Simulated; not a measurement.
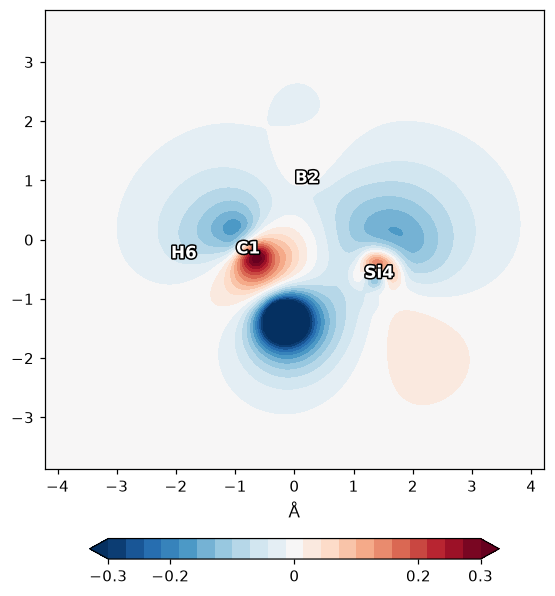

Figure 1: CH5BOSi. The LUMO on the plane of atoms C1, B2 and Si4 (values in Å⁻³ᐟ²; the overall sign is arbitrary).

Geometry: PBE0-D4/def2-TZVP.

These are results of RKS PBE0-D4/def2-TZVPP, not measurements.

```
atom    x (Å)    y (Å)    z (Å)
   C   0.2296   1.1421  -0.0131
   B  -0.6561   0.1610  -0.8375
   O   1.0242   0.5249   0.7886
  Si   0.1151  -1.0281   0.5863
   H   0.1017  -0.1098  -1.7594
   H   0.3178   2.2371   0.0191
   H  -1.7708   0.4290  -1.1769
   H   1.1173  -2.1174   0.4226
   H  -0.5038  -1.2051   1.9269
```

Where does this orbital lie, and at what energy?

By Hirshfeld shares it lies mainly on C1 (about 50 %), O3 (about 20 %), B2 (about 10 %), Si4 (about 10 %) and H5 (about 5 %). Its energy is −2.19 eV.

The PBE0-D4/def2-TZVPP run behind this (9 atoms in its input) took 2.9 s of wall time on 2 threads of Arm Neoverse V1. The host was shared with other jobs. The program was a development build.
